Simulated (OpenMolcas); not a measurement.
**Multiconfigurational calculation for Pa⁴⁺ complex**

System: Pa⁴⁺ with 6 ligands (F; octahedron, 2.21 Å), neutralised by 6 outer point charges of +0.33 e, whose field is part of the energies.
Method: state-averaged CASSCF, active space 1 electron in the shell 5f, basis ANO-RCC-VDZP on the metal and ANO-RCC-VDZP on the ligands, DKH2 scalar Hamiltonian, spin-orbit coupling by RASSI with atomic mean-field integrals (OpenMolcas).

**Summary**

| quantity | value |
| --- | --- |
| outcome | converged |
| energy of the lowest spin-free term | −27776.20372 hartree |
| energy of the lowest spin-orbit level | −27776.21384 hartree |
| largest spread among components of a term | 0.0 cm⁻¹ |
| hardware | 1 thread of Arm Neoverse V2, 24 GiB of memory available, shared host |
| wall time | 15 s |
| peak memory | 1.3 GiB |

**Remarks**

Caveats: covalent bonds, ligand orbitals missing from the active space; distances are set from ionic radii, not optimised.

**The input**
```
&GATEWAY
Coord
7

Pa 0.0 0.0 0.0
F 2.210000 0.000000 0.000000
F 0.000000 2.210000 0.000000
F -2.210000 0.000000 0.000000
F 0.000000 -2.210000 0.000000
F 0.000000 0.000000 2.210000
F 0.000000 0.000000 -2.210000
Basis=Pa.ANO-RCC-VDZP,F.ANO-RCC-VDZP
Group=XYZ
NoMove
AngMom=0.0 0.0 0.0
AMFI
RICD
XField
3 Angstrom 0
4.610000 0.000000 0.000000 0.333333
0.000000 4.610000 0.000000 0.333333
0.000000 0.000000 4.610000 0.333333
&SEWARD
&RASSCF
FileOrb=start.orb
Symmetry=2
Spin=2
nActEl=1 0 0
Inactive=36 37
Ras2=0 7
CIRoot=7 7 1
SDav=7
CIMx=300
Iter=150 100
PrWF=0.3
OrbListing=Nothing
MaxOrb=0
LevShft=1.0
>>> COPY $Project.JobIph JOB001
&RASSI
NrOfJobIphs=1 7
1 2 3 4 5 6 7
IphNames
JOB001
EJob
SpinOrbit
DIPRint=1.0
SOCoupling=1000.0
Subsets=2
Property=9
'ANGMOM' 1 'ANGMOM' 2 'ANGMOM' 3 'MLTPL  1' 1 'MLTPL  1' 2 'MLTPL  1' 3
'AMFI' 1 'AMFI' 2 'AMFI' 3
SOProperty=3
'ANGMOM' 1 'ANGMOM' 2 'ANGMOM' 3
```

The file start.orb holds starting orbitals from an earlier step. A driver script formed the levels outside the program, from RASSI's spin-orbit matrix and the active-space energies, averaged over the components of each term or state.

Launched with:
```bash
OMP_NUM_THREADS=1 MOLCAS_MEM=2457 MOLCAS_PROJECT=a pymolcas a.inp > a.log  # once for each step of the input, in one work folder
```

**Log (extracts)**
```
--- SEWARD ---
Basis set label: PA.ANO-RCC...8S7P5D3F1G.

      Electronic valence basis set:
      ------------------
      Associated Effective Charge  91.000000 au
      Associated Actual Charge     91.000000 au
      Nuclear Model: Point charge

      Shell  nPrim  nBasis  Cartesian Spherical Contaminant
         s      27       8        X
         p      24       7        X
         d      18       5                 X
         f      14       3                 X
         g       6       1                 X
                  Relativistic Douglas-Kroll-Hess integrals:
                    - DKH order of Hamiltonian: 2
                    - DKH order of Properties : 0
                  Atomic mean-field integrals
--- RASSCF ---
Wave function specifications:
      -----------------------------

      Number of closed shell electrons         146
      Number of electrons in active shells       1
      Max number of holes in RAS1 space          0
      Max nr of electrons in RAS3 space          0
      Number of inactive orbitals               73
      Number of active orbitals                  7
      Number of secondary orbitals              88
      Spin quantum number                      0.5
      State symmetry                             2
Orbital specifications:
      -----------------------

      Symmetry species                           1   2
                                                ag  au
      Frozen orbitals                            0   0
      Inactive orbitals                         36  37
      Active orbitals                            0   7
      RAS1 orbitals                              0   0
      RAS2 orbitals                              0   7
      RAS3 orbitals                              0   0
      Secondary orbitals                        48  40
      Deleted orbitals                           0   0
      Number of basis functions                 84  84
      Number of CSFs                             7
      Number of root(s) required                 7
      Iter CI   SX   CI       RASSCF       Energy    max ROT     max BLB   max BLB  Level Ln srch  Step   QN
          iter iter root      energy       change     param      element    value   shift minimum  type update
 Nr of preliminary CI iterations:   1
      Total energies have been shifted. Add               -27000.00 au
        1   1    9    0  -775.16026658    0.00E+00  -7.06E-02   36  48 1  3.10E-01*  0.67   0.00    SX    NO
        2   1   10    0  -776.06341597   -9.03E-01* -4.00E-02   36  48 1  1.43E-01*  0.71   0.00    SX    NO
        3   1    9    0  -776.15870861   -9.53E-02*  1.65E-02   36  48 1  5.75E-02*  0.78   0.00    SX    NO
        4   1    9    0  -776.17748405   -1.88E-02*  9.84E-03   36  48 1  2.94E-02*  0.80   0.00    SX    NO
        5   1    9    0  -776.18264725   -5.16E-03*  1.07E-02   37  41 2  1.71E-02*  0.81   2.17    LS   YES
        6   1    9    0  -776.18478170   -2.13E-03*  2.97E-03   20  52 2 -5.58E-03*  0.82   1.08    QN   YES
        7   1    8    0  -776.18502808   -2.46E-04*  1.87E-03   22  41 2  3.21E-03*  0.81   1.64    LS   YES
        8   1    8    0  -776.18507234   -4.43E-05*  6.69E-04   22  57 2 -2.13E-03*  0.81   1.01    QN   YES
        9   1    7    0  -776.18511049   -3.82E-05* -4.93E-04   22  41 2  9.20E-04*  0.81   1.38    QN   YES
       10   1    7    0  -776.18511916   -8.66E-06* -2.25E-04   34  76 2  3.59E-04*  0.81   1.29    QN   YES
       11   1    6    0  -776.18512057   -1.42E-06*  7.50E-05   23  58 1  1.24E-04*  0.81   1.29    QN   YES
       12   1    6    0  -776.18512077   -2.00E-07*  4.92E-05   20  55 2  6.05E-05   0.81   1.25    QN   YES
       13   1    5    0  -776.18512080   -2.76E-08*  2.59E-05   36  48 1  2.66E-05   0.81   1.37    QN   YES
       14   1    5    0  -776.18512081   -6.16E-09  -6.40E-06   36  48 1  9.78E-06   0.81   1.30    QN   YES
      Convergence after 14 iterations
       15   1    5    0  -776.18512081   -1.06E-09  -6.40E-06   20  55 2 -5.36E-06   0.81   1.30    QN   YES
      Natural orbitals and occupation numbers for root  1
      sym 2:  -0.000000   1.000000  -0.000000   0.000000  -0.000000   0.000000  -0.000000
      Natural orbitals and occupation numbers for root  2
      sym 2:   0.000000   1.000000   0.000000  -0.000000   0.000000   0.000000   0.000000
      Natural orbitals and occupation numbers for root  3
      sym 2:  -0.000000   0.000000   0.000000  -0.000000   1.000000  -0.000000   0.000000
::    RASSCF root number  1 Total energy: -27776.20372260
::    RASSCF root number  2 Total energy: -27776.19223704
::    RASSCF root number  3 Total energy: -27776.19223704
::    RASSCF root number  4 Total energy: -27776.19223704
::    RASSCF root number  5 Total energy: -27776.17180399
::    RASSCF root number  6 Total energy: -27776.17180399
::    RASSCF root number  7 Total energy: -27776.17180399
--- RASSI ---
SPIN-FREE ENERGIES:
  (Shifted by EMIN (a.u.) =     -27776.2037226013)

 SF State       Relative EMIN(au)   Rel lowest level(eV)    D:o, cm**(-1)

     1             0.0000000000        0.0000000000              0.0000
     2             0.0114855649        0.3125381440           2520.7901
     3             0.0114855649        0.3125381440           2520.7901
     4             0.0114855649        0.3125381440           2520.7901
     5             0.0319186154        0.8685497722           7005.3263
     6             0.0319186154        0.8685497722           7005.3263
     7             0.0319186154        0.8685497722           7005.3263
     Dipole printing threshold changed to   1.00000000E+00
Eigenvalues of complex Hamiltonian:
   -----------------------------------
  (Shifted by EMIN (a.u.) =     -27776.2037226013)

 SO State       Relative EMIN(au)   Rel lowest level(eV)    D:o, cm**(-1)

     1            -0.0101160984        0.0000000000              0.0000
     2            -0.0101160984        0.0000000000              0.0000
     3             0.0052313673        0.4176258164           3368.3794
     4             0.0052313673        0.4176258164           3368.3794
     5             0.0052313673        0.4176258166           3368.3794
     6             0.0052313673        0.4176258166           3368.3794
     7             0.0176950945        0.7567811111           6103.8513
     8             0.0176950945        0.7567811111           6103.8513
     9             0.0349529813        1.2263921362           9891.5197
    10             0.0349529813        1.2263921362           9891.5197
    11             0.0349529814        1.2263921376           9891.5197
    12             0.0349529814        1.2263921376           9891.5197
    13             0.0422648476        1.4253581529          11496.2888
    14             0.0422648476        1.4253581529          11496.2888
Weights of the five most important spin-orbit-free states for each spin-orbit state.

 SO State  Total energy (au)           Spin-free states, spin, and weights
 -------------------------------------------------------------------------------------------------------
    1        -0.010116       1 0.5  0.6363    2 0.5  0.1212    4 0.5  0.1212    3 0.5  0.1212    6 0.5  0.0000
    2        -0.010116       1 0.5  0.6363    2 0.5  0.1212    4 0.5  0.1212    3 0.5  0.1212    6 0.5  0.0000
    3         0.005231       3 0.5  0.3337    4 0.5  0.2740    6 0.5  0.1674    2 0.5  0.1161    5 0.5  0.0714
    4         0.005231       3 0.5  0.3267    4 0.5  0.2743    6 0.5  0.1680    2 0.5  0.1228    5 0.5  0.0735
    5         0.005231       2 0.5  0.3597    4 0.5  0.2083    3 0.5  0.1559    7 0.5  0.1495    5 0.5  0.1106
    6         0.005231       2 0.5  0.3664    4 0.5  0.2086    3 0.5  0.1488    7 0.5  0.1468    5 0.5  0.1127
    7         0.017695       1 0.5  0.3637    4 0.5  0.2121    3 0.5  0.2121    2 0.5  0.2121    6 0.5  0.0000
    8         0.017695       1 0.5  0.3637    4 0.5  0.2121    3 0.5  0.2121    2 0.5  0.2121    6 0.5  0.0000
    9         0.034953       7 0.5  0.4729    6 0.5  0.1784    4 0.5  0.1143    3 0.5  0.0968    5 0.5  0.0726
   10         0.034953       7 0.5  0.4729    6 0.5  0.1784    4 0.5  0.1142    3 0.5  0.0968    5 0.5  0.0726
   11         0.034953       5 0.5  0.4100    6 0.5  0.3042    2 0.5  0.1191    3 0.5  0.0873    4 0.5  0.0698
   12         0.034953       5 0.5  0.4100    6 0.5  0.3041    2 0.5  0.1189    3 0.5  0.0873    4 0.5  0.0699
```

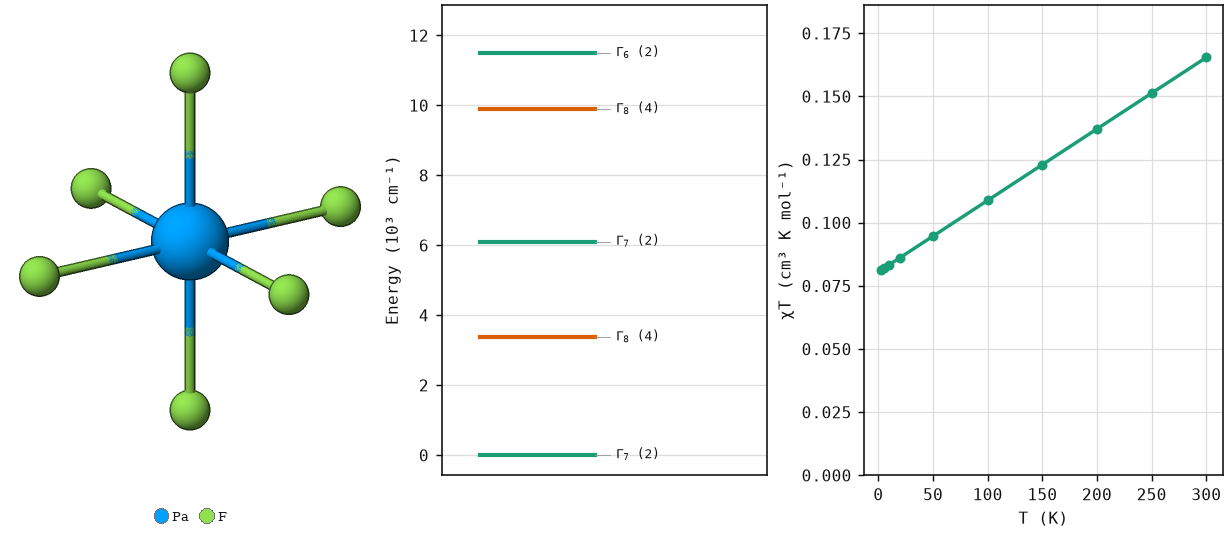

Fig. 1: Pa⁴⁺ (5f) with 6 ligands, F⁻, at 2.21 Å (arrangement: octahedron, Oh), neutralised by outer point charges of +0.33 e, and its levels and susceptibility. Labels give the representation in O, Td, D4 or D3 as the site allows (double group for half-integer spin) where it could be assigned and, in brackets, the degeneracy; spin-free states, where drawn, share the zero of the spin-orbit levels. Powder susceptibility by Van Vleck's formula. The ground level is Γ₇, a Kramers doublet, 100 % from states of spin multiplicity 2, effective J = 2.62, with |mJ| = 3/2 the largest share (81 %). Its principal g values are 0.93, 0.93 and 0.93, isotropic. The next level lies at 3,370 cm⁻¹ (Γ₈). The lowest J multiplet spreads over 3,370 cm⁻¹. χT is 0.0811 cm³ K mol⁻¹ at 2 K and 0.165 at 300 K, an effective moment of 1.15 μB. The active orbitals hold 95 to 100 % metal character (Löwdin), and the Mulliken charge of the metal is +2.63.
